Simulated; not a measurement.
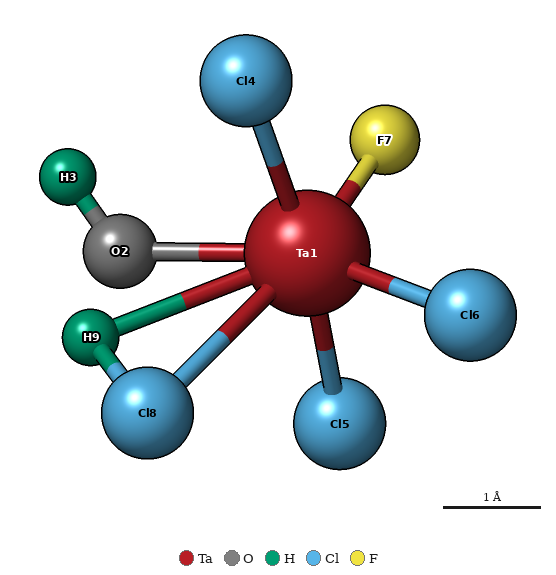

**Figure 1.** The structure as given in the input (ball-and-stick view, seen on its broad side; atoms are numbered from 1 in the order of the input). Sticks mark near contacts. Bond lengths as drawn: Cl–H 1.46 Å, Cl–Ta 2.30 to 2.74 Å, F–Ta 1.84 Å, H–O 0.95 Å, H–Ta 2.44 Å and O–Ta 2.04 Å.

## TaH$_{2}$Cl$_{4}$OF: molecular dynamics (part 1 of 5)

TaH$_{2}$Cl$_{4}$OF, computed with RHF/def2-SVP.

It belongs to a series of runs on one base structure; here: dynamics from the highest image of the converged band. Figures and captions count atoms from 1; the log counts them from 0 in places.

### What the program printed
```
Engine: dft, x86_64-unknown-linux-gnu
Functional definition: HF
  exchange = exact_x
  correlation = 0
1428 factors; integrals over basis functions are off by at most 4.1e-4 eV
mean field evaluation 1: about -56303.9569 eV, gradient 5.6e1 eV
mean field evaluation 2: about -56304.1634 eV, gradient 5.6e1 eV
mean field evaluation 4: about -56311.0788 eV, gradient 4.4e0 eV
mean field evaluation 8: about -56311.1569 eV, gradient 6.1e-1 eV
mean field -56311.15845884 eV, -2069.3969042882 hartree, gradient 6.7e-5 eV, S^2 0.000000; 0 other end points of the search recorded, 0 dependent functions left out
the calculation of the forces begins
reference -56311.15845884 eV, -2069.3969042882 hartree; 50, 50 occupied and 92, 92 virtual orbitals, 1428 factors
md step     0: t =     0.00 fs  T =   300.0 K  F+E_penalty+E_count = -56311.15845884 eV  E_kin = 0.271446 eV  conserved = -56310.88701284 eV  (40 SCF iters)
these checks for a lower state are left out or cut short: starts, cluster_reference, orbital_swaps, neighbouring_geometries, increment
1428 factors; integrals over basis functions are off by at most 4.1e-4 eV
mean field evaluation 16: about -56311.1375 eV, gradient 1.3e0 eV
mean field -56311.14179610 eV, -2069.3962919440 hartree, gradient 1.6e-5 eV, S^2 0.000000; 0 other end points of the search recorded, 0 dependent functions left out
the calculation of the forces begins
reference -56311.14179610 eV, -2069.3962919440 hartree; 50, 50 occupied and 92, 92 virtual orbitals, 1428 factors
md step     1: t =     0.50 fs  T =   282.7 K  F+E_penalty+E_count = -56311.14179610 eV  E_kin = 0.255802 eV  conserved = -56310.88599419 eV  (41 SCF iters)
[... from here on the SCF iterations and repeated set-up lines of each step are left out, up to the last step ...]
md step     2: t =     1.00 fs  T =   242.0 K  F+E_penalty+E_count = -56311.10351889 eV  E_kin = 0.218929 eV  conserved = -56310.88458956 eV  (40 SCF iters)
md step     3: t =     1.50 fs  T =   200.1 K  F+E_penalty+E_count = -56311.06454547 eV  E_kin = 0.181097 eV  conserved = -56310.88344882 eV  (41 SCF iters)
md step     4: t =     2.00 fs  T =   176.6 K  F+E_penalty+E_count = -56311.04263246 eV  E_kin = 0.159778 eV  conserved = -56310.88285453 eV  (41 SCF iters)
md step     5: t =     2.50 fs  T =   181.7 K  F+E_penalty+E_count = -56311.04726227 eV  E_kin = 0.164373 eV  conserved = -56310.88288924 eV  (41 SCF iters)
md step     6: t =     3.00 fs  T =   214.8 K  F+E_penalty+E_count = -56311.07793213 eV  E_kin = 0.194376 eV  conserved = -56310.88355568 eV  (41 SCF iters)
md step     7: t =     3.50 fs  T =   264.6 K  F+E_penalty+E_count = -56311.12414339 eV  E_kin = 0.239375 eV  conserved = -56310.88476814 eV  (41 SCF iters)
md step     8: t =     4.00 fs  T =   310.6 K  F+E_penalty+E_count = -56311.16722569 eV  E_kin = 0.281012 eV  conserved = -56310.88621409 eV  (41 SCF iters)
md step     9: t =     4.50 fs  T =   330.2 K  F+E_penalty+E_count = -56311.18593743 eV  E_kin = 0.298750 eV  conserved = -56310.88718713 eV  (41 SCF iters)
md step    10: t =     5.00 fs  T =   310.6 K  F+E_penalty+E_count = -56311.16776600 eV  E_kin = 0.281029 eV  conserved = -56310.88673652 eV  (41 SCF iters)
md step    11: t =     5.50 fs  T =   262.9 K  F+E_penalty+E_count = -56311.12251964 eV  E_kin = 0.237917 eV  conserved = -56310.88460257 eV  (41 SCF iters)
md step    12: t =     6.00 fs  T =   223.0 K  F+E_penalty+E_count = -56311.08408788 eV  E_kin = 0.201767 eV  conserved = -56310.88232076 eV  (41 SCF iters)
md step    13: t =     6.50 fs  T =   226.0 K  F+E_penalty+E_count = -56311.08667937 eV  E_kin = 0.204482 eV  conserved = -56310.88219777 eV  (41 SCF iters)
md step    14: t =     7.00 fs  T =   273.9 K  F+E_penalty+E_count = -56311.13220812 eV  E_kin = 0.247847 eV  conserved = -56310.88436066 eV  (41 SCF iters)
md step    15: t =     7.50 fs  T =   333.7 K  F+E_penalty+E_count = -56311.18853953 eV  E_kin = 0.301967 eV  conserved = -56310.88657244 eV  (41 SCF iters)
md step    16: t =     8.00 fs  T =   369.0 K  F+E_penalty+E_count = -56311.22098575 eV  E_kin = 0.333834 eV  conserved = -56310.88715222 eV  (41 SCF iters)
md step    17: t =     8.50 fs  T =   366.6 K  F+E_penalty+E_count = -56311.21797167 eV  E_kin = 0.331719 eV  conserved = -56310.88625251 eV  (41 SCF iters)
md step    18: t =     9.00 fs  T =   338.3 K  F+E_penalty+E_count = -56311.19090643 eV  E_kin = 0.306077 eV  conserved = -56310.88482952 eV  (41 SCF iters)
md step    19: t =     9.50 fs  T =   306.2 K  F+E_penalty+E_count = -56311.16066277 eV  E_kin = 0.277030 eV  conserved = -56310.88363235 eV  (41 SCF iters)
md step    20: t =    10.00 fs  T =   290.3 K  F+E_penalty+E_count = -56311.14570818 eV  E_kin = 0.262712 eV  conserved = -56310.88299635 eV  (40 SCF iters)
md step    21: t =    10.50 fs  T =   301.9 K  F+E_penalty+E_count = -56311.15615170 eV  E_kin = 0.273147 eV  conserved = -56310.88300429 eV  (41 SCF iters)
md step    22: t =    11.00 fs  T =   340.7 K  F+E_penalty+E_count = -56311.19193457 eV  E_kin = 0.308295 eV  conserved = -56310.88363995 eV  (41 SCF iters)
md step    23: t =    11.50 fs  T =   395.9 K  F+E_penalty+E_count = -56311.24302671 eV  E_kin = 0.358215 eV  conserved = -56310.88481169 eV  (41 SCF iters)
md step    24: t =    12.00 fs  T =   447.7 K  F+E_penalty+E_count = -56311.29128056 eV  E_kin = 0.405045 eV  conserved = -56310.88623568 eV  (41 SCF iters)
md step    25: t =    12.50 fs  T =   473.4 K  F+E_penalty+E_count = -56311.31558406 eV  E_kin = 0.428324 eV  conserved = -56310.88726012 eV  (41 SCF iters)
md step    26: t =    13.00 fs  T =   459.2 K  F+E_penalty+E_count = -56311.30243314 eV  E_kin = 0.415490 eV  conserved = -56310.88694353 eV  (41 SCF iters)
md step    27: t =    13.50 fs  T =   414.1 K  F+E_penalty+E_count = -56311.25960911 eV  E_kin = 0.374723 eV  conserved = -56310.88488566 eV  (41 SCF iters)
md step    28: t =    14.00 fs  T =   373.2 K  F+E_penalty+E_count = -56311.22010694 eV  E_kin = 0.337687 eV  conserved = -56310.88241960 eV  (41 SCF iters)
md step    29: t =    14.50 fs  T =   374.7 K  F+E_penalty+E_count = -56311.22102055 eV  E_kin = 0.339076 eV  conserved = -56310.88194453 eV  (41 SCF iters)
md step    30: t =    15.00 fs  T =   425.9 K  F+E_penalty+E_count = -56311.26937772 eV  E_kin = 0.385406 eV  conserved = -56310.88397220 eV  (40 SCF iters)
md step    31: t =    15.50 fs  T =   495.8 K  F+E_penalty+E_count = -56311.33505246 eV  E_kin = 0.448650 eV  conserved = -56310.88640246 eV  (41 SCF iters)
md step    32: t =    16.00 fs  T =   544.7 K  F+E_penalty+E_count = -56311.38021146 eV  E_kin = 0.492886 eV  conserved = -56310.88732565 eV  (41 SCF iters)
md step    33: t =    16.50 fs  T =   554.1 K  F+E_penalty+E_count = -56311.38803662 eV  E_kin = 0.501369 eV  conserved = -56310.88666801 eV  (41 SCF iters)
md step    34: t =    17.00 fs  T =   531.3 K  F+E_penalty+E_count = -56311.36601702 eV  E_kin = 0.480697 eV  conserved = -56310.88532042 eV  (41 SCF iters)
md step    35: t =    17.50 fs  T =   496.9 K  F+E_penalty+E_count = -56311.33364437 eV  E_kin = 0.449592 eV  conserved = -56310.88405283 eV  (40 SCF iters)
md step    36: t =    18.00 fs  T =   472.0 K  F+E_penalty+E_count = -56311.31034196 eV  E_kin = 0.427102 eV  conserved = -56310.88323959 eV  (40 SCF iters)
md step    37: t =    18.50 fs  T =   470.7 K  F+E_penalty+E_count = -56311.30889688 eV  E_kin = 0.425886 eV  conserved = -56310.88301086 eV  (41 SCF iters)
md step    38: t =    19.00 fs  T =   496.7 K  F+E_penalty+E_count = -56311.33286325 eV  E_kin = 0.449451 eV  conserved = -56310.88341227 eV  (41 SCF iters)
md step    39: t =    19.50 fs  T =   543.0 K  F+E_penalty+E_count = -56311.37575350 eV  E_kin = 0.491327 eV  conserved = -56310.88442645 eV  (41 SCF iters)
md step    40: t =    20.00 fs  T =   592.2 K  F+E_penalty+E_count = -56311.42171588 eV  E_kin = 0.535872 eV  conserved = -56310.88584374 eV  (40 SCF iters)
md step    41: t =    20.50 fs  T =   621.7 K  F+E_penalty+E_count = -56311.44954825 eV  E_kin = 0.562487 eV  conserved = -56310.88706123 eV  (41 SCF iters)
md step    42: t =    21.00 fs  T =   613.9 K  F+E_penalty+E_count = -56311.44260457 eV  E_kin = 0.555500 eV  conserved = -56310.88710437 eV  (41 SCF iters)
md step    43: t =    21.50 fs  T =   572.3 K  F+E_penalty+E_count = -56311.40317048 eV  E_kin = 0.517788 eV  conserved = -56310.88538221 eV  (41 SCF iters)
md step    44: t =    22.00 fs  T =   526.5 K  F+E_penalty+E_count = -56311.35936811 eV  E_kin = 0.476411 eV  conserved = -56310.88295678 eV  (41 SCF iters)
md step    45: t =    22.50 fs  T =   514.6 K  F+E_penalty+E_count = -56311.34782555 eV  E_kin = 0.465613 eV  conserved = -56310.88221297 eV  (41 SCF iters)
md step    46: t =    23.00 fs  T =   547.7 K  F+E_penalty+E_count = -56311.37953672 eV  E_kin = 0.495550 eV  conserved = -56310.88398710 eV  (40 SCF iters)
md step    47: t =    23.50 fs  T =   598.9 K  F+E_penalty+E_count = -56311.42830006 eV  E_kin = 0.541930 eV  conserved = -56310.88637028 eV  (40 SCF iters)
md step    48: t =    24.00 fs  T =   630.0 K  F+E_penalty+E_count = -56311.45736147 eV  E_kin = 0.570038 eV  conserved = -56310.88732346 eV  (41 SCF iters)
md step    49: t =    24.50 fs  T =   622.3 K  F+E_penalty+E_count = -56311.44968581 eV  E_kin = 0.563054 eV  conserved = -56310.88663162 eV  (41 SCF iters)
md step    50: t =    25.00 fs  T =   583.6 K  F+E_penalty+E_count = -56311.41328443 eV  E_kin = 0.528089 eV  conserved = -56310.88519495 eV  (41 SCF iters)
md step    51: t =    25.50 fs  T =   536.1 K  F+E_penalty+E_count = -56311.36893810 eV  E_kin = 0.485076 eV  conserved = -56310.88386162 eV  (40 SCF iters)
md step    52: t =    26.00 fs  T =   501.7 K  F+E_penalty+E_count = -56311.33704285 eV  E_kin = 0.453982 eV  conserved = -56310.88306122 eV  (40 SCF iters)
md step    53: t =    26.50 fs  T =   494.3 K  F+E_penalty+E_count = -56311.33020593 eV  E_kin = 0.447280 eV  conserved = -56310.88292619 eV  (41 SCF iters)
md step    54: t =    27.00 fs  T =   516.3 K  F+E_penalty+E_count = -56311.35058457 eV  E_kin = 0.467125 eV  conserved = -56310.88345937 eV  (41 SCF iters)
md step    55: t =    27.50 fs  T =   558.3 K  F+E_penalty+E_count = -56311.38969781 eV  E_kin = 0.505116 eV  conserved = -56310.88458203 eV  (41 SCF iters)
md step    56: t =    28.00 fs  T =   601.2 K  F+E_penalty+E_count = -56311.43000031 eV  E_kin = 0.543957 eV  conserved = -56310.88604290 eV  (41 SCF iters)
md step    57: t =    28.50 fs  T =   621.4 K  F+E_penalty+E_count = -56311.44950674 eV  E_kin = 0.562263 eV  conserved = -56310.88724393 eV  (41 SCF iters)
md step    58: t =    29.00 fs  T =   601.7 K  F+E_penalty+E_count = -56311.43166924 eV  E_kin = 0.544432 eV  conserved = -56310.88723767 eV  (41 SCF iters)
md step    59: t =    29.50 fs  T =   546.0 K  F+E_penalty+E_count = -56311.37947223 eV  E_kin = 0.494065 eV  conserved = -56310.88540725 eV  (41 SCF iters)
md step    60: t =    30.00 fs  T =   486.3 K  F+E_penalty+E_count = -56311.32278984 eV  E_kin = 0.440048 eV  conserved = -56310.88274218 eV  (40 SCF iters)
md step    61: t =    30.50 fs  T =   464.4 K  F+E_penalty+E_count = -56311.30191611 eV  E_kin = 0.420207 eV  conserved = -56310.88170940 eV  (41 SCF iters)
md step    62: t =    31.00 fs  T =   495.8 K  F+E_penalty+E_count = -56311.33205066 eV  E_kin = 0.448634 eV  conserved = -56310.88341710 eV  (40 SCF iters)
md step    63: t =    31.50 fs  T =   554.7 K  F+E_penalty+E_count = -56311.38798121 eV  E_kin = 0.501930 eV  conserved = -56310.88605110 eV  (40 SCF iters)
md step    64: t =    32.00 fs  T =   599.0 K  F+E_penalty+E_count = -56311.42936229 eV  E_kin = 0.541996 eV  conserved = -56310.88736591 eV  (41 SCF iters)
md step    65: t =    32.50 fs  T =   604.4 K  F+E_penalty+E_count = -56311.43377156 eV  E_kin = 0.546846 eV  conserved = -56310.88692591 eV  (41 SCF iters)
md step    66: t =    33.00 fs  T =   574.4 K  F+E_penalty+E_count = -56311.40530995 eV  E_kin = 0.519749 eV  conserved = -56310.88556050 eV  (41 SCF iters)
md step    67: t =    33.50 fs  T =   529.9 K  F+E_penalty+E_count = -56311.36357344 eV  E_kin = 0.479428 eV  conserved = -56310.88414535 eV  (41 SCF iters)
md step    68: t =    34.00 fs  T =   494.1 K  F+E_penalty+E_count = -56311.33019473 eV  E_kin = 0.447029 eV  conserved = -56310.88316563 eV  (41 SCF iters)
md step    69: t =    34.50 fs  T =   483.8 K  F+E_penalty+E_count = -56311.32059609 eV  E_kin = 0.437785 eV  conserved = -56310.88281144 eV  (41 SCF iters)
md step    70: t =    35.00 fs  T =   505.4 K  F+E_penalty+E_count = -56311.34039648 eV  E_kin = 0.457256 eV  conserved = -56310.88314098 eV  (41 SCF iters)
md step    71: t =    35.50 fs  T =   552.8 K  F+E_penalty+E_count = -56311.38430089 eV  E_kin = 0.500172 eV  conserved = -56310.88412888 eV  (41 SCF iters)
md step    72: t =    36.00 fs  T =   609.2 K  F+E_penalty+E_count = -56311.43679459 eV  E_kin = 0.551225 eV  conserved = -56310.88556923 eV  (41 SCF iters)
md step    73: t =    36.50 fs  T =   651.1 K  F+E_penalty+E_count = -56311.47604189 eV  E_kin = 0.589157 eV  conserved = -56310.88688530 eV  (41 SCF iters)
md step    74: t =    37.00 fs  T =   659.1 K  F+E_penalty+E_count = -56311.48344145 eV  E_kin = 0.596335 eV  conserved = -56310.88710621 eV  (41 SCF iters)
md step    75: t =    37.50 fs  T =   632.8 K  F+E_penalty+E_count = -56311.45814072 eV  E_kin = 0.572608 eV  conserved = -56310.88553319 eV  (41 SCF iters)
md step    76: t =    38.00 fs  T =   599.7 K  F+E_penalty+E_count = -56311.42570072 eV  E_kin = 0.542646 eV  conserved = -56310.88305511 eV  (41 SCF iters)
md step    77: t =    38.50 fs  T =   598.1 K  F+E_penalty+E_count = -56311.42322397 eV  E_kin = 0.541129 eV  conserved = -56310.88209523 eV  (42 SCF iters)
md step    78: t =    39.00 fs  T =   642.0 K  F+E_penalty+E_count = -56311.46466693 eV  E_kin = 0.580893 eV  conserved = -56310.88377437 eV  (42 SCF iters)
md step    79: t =    39.50 fs  T =   706.4 K  F+E_penalty+E_count = -56311.52546752 eV  E_kin = 0.639183 eV  conserved = -56310.88628494 eV  (41 SCF iters)
md step    80: t =    40.00 fs  T =   751.7 K  F+E_penalty+E_count = -56311.56759445 eV  E_kin = 0.680192 eV  conserved = -56310.88740248 eV  (41 SCF iters)
md step    81: t =    40.50 fs  T =   757.4 K  F+E_penalty+E_count = -56311.57205625 eV  E_kin = 0.685287 eV  conserved = -56310.88676941 eV  (41 SCF iters)
md step    82: t =    41.00 fs  T =   730.5 K  F+E_penalty+E_count = -56311.54623415 eV  E_kin = 0.660927 eV  conserved = -56310.88530729 eV  (41 SCF iters)
md step    83: t =    41.50 fs  T =   693.5 K  F+E_penalty+E_count = -56311.51143703 eV  E_kin = 0.627498 eV  conserved = -56310.88393858 eV  (41 SCF iters)
md step    84: t =    42.00 fs  T =   669.3 K  F+E_penalty+E_count = -56311.48873032 eV  E_kin = 0.605602 eV  conserved = -56310.88312864 eV  (42 SCF iters)
md step    85: t =    42.50 fs  T =   672.0 K  F+E_penalty+E_count = -56311.49099353 eV  E_kin = 0.607995 eV  conserved = -56310.88299849 eV  (42 SCF iters)
md step    86: t =    43.00 fs  T =   703.8 K  F+E_penalty+E_count = -56311.52038053 eV  E_kin = 0.636855 eV  conserved = -56310.88352575 eV  (40 SCF iters)
md step    87: t =    43.50 fs  T =   755.8 K  F+E_penalty+E_count = -56311.56846378 eV  E_kin = 0.683840 eV  conserved = -56310.88462375 eV  (41 SCF iters)
md step    88: t =    44.00 fs  T =   808.8 K  F+E_penalty+E_count = -56311.61789665 eV  E_kin = 0.731836 eV  conserved = -56310.88606102 eV  (41 SCF iters)
md step    89: t =    44.50 fs  T =   839.3 K  F+E_penalty+E_count = -56311.64672800 eV  E_kin = 0.759456 eV  conserved = -56310.88727158 eV  (41 SCF iters)
md step    90: t =    45.00 fs  T =   829.4 K  F+E_penalty+E_count = -56311.63780132 eV  E_kin = 0.750479 eV  conserved = -56310.88732221 eV  (41 SCF iters)
md step    91: t =    45.50 fs  T =   781.5 K  F+E_penalty+E_count = -56311.59269511 eV  E_kin = 0.707132 eV  conserved = -56310.88556284 eV  (41 SCF iters)
md step    92: t =    46.00 fs  T =   725.8 K  F+E_penalty+E_count = -56311.53967415 eV  E_kin = 0.656754 eV  conserved = -56310.88292065 eV  (41 SCF iters)
md step    93: t =    46.50 fs  T =   703.4 K  F+E_penalty+E_count = -56311.51826584 eV  E_kin = 0.636421 eV  conserved = -56310.88184454 eV  (40 SCF iters)
md step    94: t =    47.00 fs  T =   730.2 K  F+E_penalty+E_count = -56311.54416852 eV  E_kin = 0.660677 eV  conserved = -56310.88349109 eV  (42 SCF iters)
md step    95: t =    47.50 fs  T =   781.6 K  F+E_penalty+E_count = -56311.59331261 eV  E_kin = 0.707227 eV  conserved = -56310.88608579 eV  (41 SCF iters)
md step    96: t =    48.00 fs  T =   816.7 K  F+E_penalty+E_count = -56311.62639656 eV  E_kin = 0.739011 eV  conserved = -56310.88738522 eV  (41 SCF iters)
md step    97: t =    48.50 fs  T =   812.0 K  F+E_penalty+E_count = -56311.62165975 eV  E_kin = 0.734706 eV  conserved = -56310.88695375 eV  (41 SCF iters)
md step    98: t =    49.00 fs  T =   771.2 K  F+E_penalty+E_count = -56311.58338076 eV  E_kin = 0.697759 eV  conserved = -56310.88562194 eV  (41 SCF iters)
md step    99: t =    49.50 fs  T =   714.6 K  F+E_penalty+E_count = -56311.53084948 eV  E_kin = 0.646597 eV  conserved = -56310.88425295 eV  (41 SCF iters)
md step   100: t =    50.00 fs  T =   665.2 K  F+E_penalty+E_count = -56311.48514974 eV  E_kin = 0.601847 eV  conserved = -56310.88330239 eV  (41 SCF iters)
md step   101: t =    50.50 fs  T =   639.2 K  F+E_penalty+E_count = -56311.46133249 eV  E_kin = 0.578389 eV  conserved = -56310.88294359 eV  (41 SCF iters)
md step   102: t =    51.00 fs  T =   643.1 K  F+E_penalty+E_count = -56311.46510000 eV  E_kin = 0.581861 eV  conserved = -56310.88323928 eV  (40 SCF iters)
md step   103: t =    51.50 fs  T =   671.4 K  F+E_penalty+E_count = -56311.49164282 eV  E_kin = 0.607454 eV  conserved = -56310.88418914 eV  (41 SCF iters)
md step   104: t =    52.00 fs  T =   707.7 K  F+E_penalty+E_count = -56311.52597705 eV  E_kin = 0.640361 eV  conserved = -56310.88561606 eV  (41 SCF iters)
md step   105: t =    52.50 fs  T =   728.8 K  F+E_penalty+E_count = -56311.54641595 eV  E_kin = 0.659456 eV  conserved = -56310.88696043 eV  (41 SCF iters)
md step   106: t =    53.00 fs  T =   714.7 K  F+E_penalty+E_count = -56311.53388531 eV  E_kin = 0.646638 eV  conserved = -56310.88724696 eV  (41 SCF iters)
md step   107: t =    53.50 fs  T =   664.1 K  F+E_penalty+E_count = -56311.48659728 eV  E_kin = 0.600872 eV  conserved = -56310.88572559 eV  (42 SCF iters)
md step   108: t =    54.00 fs  T =   603.8 K  F+E_penalty+E_count = -56311.42953223 eV  E_kin = 0.546335 eV  conserved = -56310.88319700 eV  (41 SCF iters)
md step   109: t =    54.50 fs  T =   573.3 K  F+E_penalty+E_count = -56311.40079020 eV  E_kin = 0.518735 eV  conserved = -56310.88205569 eV  (41 SCF iters)
md step   110: t =    55.00 fs  T =   589.7 K  F+E_penalty+E_count = -56311.41710308 eV  E_kin = 0.533558 eV  conserved = -56310.88354546 eV  (41 SCF iters)
md step   111: t =    55.50 fs  T =   630.6 K  F+E_penalty+E_count = -56311.45661462 eV  E_kin = 0.570615 eV  conserved = -56310.88599987 eV  (41 SCF iters)
md step   112: t =    56.00 fs  T =   657.3 K  F+E_penalty+E_count = -56311.48194465 eV  E_kin = 0.594759 eV  conserved = -56310.88718612 eV  (41 SCF iters)
md step   113: t =    56.50 fs  T =   647.8 K  F+E_penalty+E_count = -56311.47278839 eV  E_kin = 0.586136 eV  conserved = -56310.88665224 eV  (41 SCF iters)
md step   114: t =    57.00 fs  T =   607.2 K  F+E_penalty+E_count = -56311.43468687 eV  E_kin = 0.549438 eV  conserved = -56310.88524862 eV  (41 SCF iters)
md step   115: t =    57.50 fs  T =   556.9 K  F+E_penalty+E_count = -56311.38775433 eV  E_kin = 0.503878 eV  conserved = -56310.88387648 eV  (41 SCF iters)
md step   116: t =    58.00 fs  T =   519.3 K  F+E_penalty+E_count = -56311.35289071 eV  E_kin = 0.469874 eV  conserved = -56310.88301646 eV  (41 SCF iters)
md step   117: t =    58.50 fs  T =   509.3 K  F+E_penalty+E_count = -56311.34361714 eV  E_kin = 0.460793 eV  conserved = -56310.88282376 eV  (41 SCF iters)
```

Time and hardware: the run behind this (9 atoms in its input) took 2.8 min of wall time on 4 threads of AMD EPYC 9R45 (Zen 5), with a peak memory of 0.47 GiB. Launch command: `dft run input.yaml --threads 4 --pin off --max-ram 5120MiB --backend cpu --events-out ev --progress --plain --runs-dir out`. The host was shared, and the program was a development build.
